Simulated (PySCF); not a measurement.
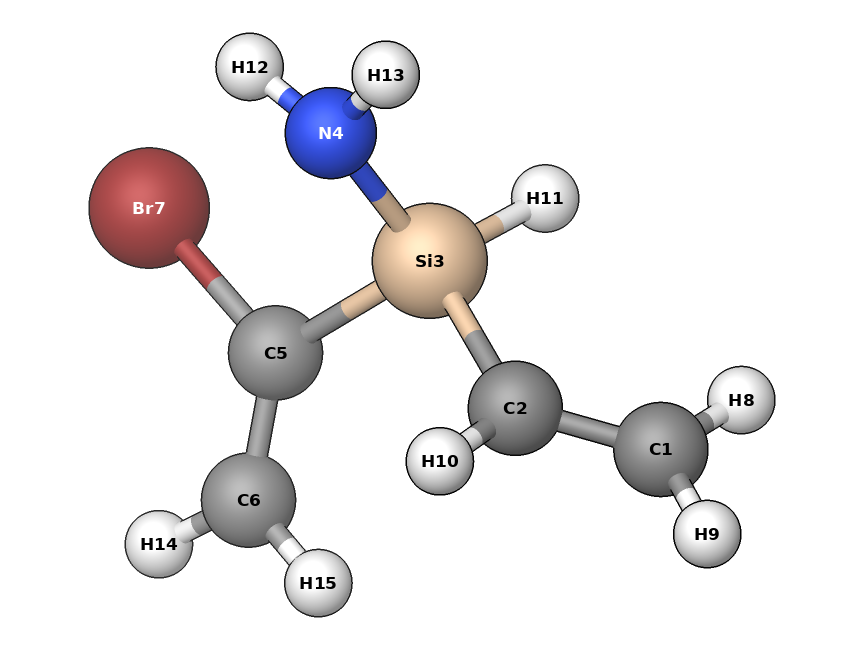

The geometry was computed by an optimisation with GFN2-xTB. No frequency run is at hand to confirm it as a minimum. Properties computed with B3LYP/pcJ-1 (pcSseg-1 on Br) indirect spin-spin coupling, non-relativistic, gas phase (PySCF 2.14.0). Isotopes: 13C, 1H, 15N, 29Si.

Give the spin–spin coupling constants of these pairs, with the number of bonds between them: Si3/N4, Si3/H11, Si3/C5, N4/H13, Si3/H13, Si3/H10, N4/H11, C1/N4, Si3/H9, Si3/H8, Si3/H15, Si3/H14, N4/C6.

```csv
pair,bonds apart,J (Hz)
"Si3, N4",1,17.3
"Si3, H11",1,−236.5
"Si3, C5",1,−76.6
"N4, H13",1,−77.9
"Si3, H13",2,−4.4
"Si3, H10",2,−7.6
"N4, H11",2,−2.2
"C1, N4",3,−1.7
"Si3, H9",3,−22.2
"Si3, H8",3,−13.3
"Si3, H15",3,−6.3
"Si3, H14",3,−13.2
"N4, C6",3,−0.8
```

The geometry is semi-empirical. Around Br, Si such bond lengths and angles can be off by a tenth of an ångström or more and by several degrees, and values that hang on the shape move with them.

Cost: the PySCF run behind this (15 atoms in its input) took 3.9 min on one thread of Arm Neoverse N1, with a peak memory of 1.2 GiB. The host was shared, so the time is rough.
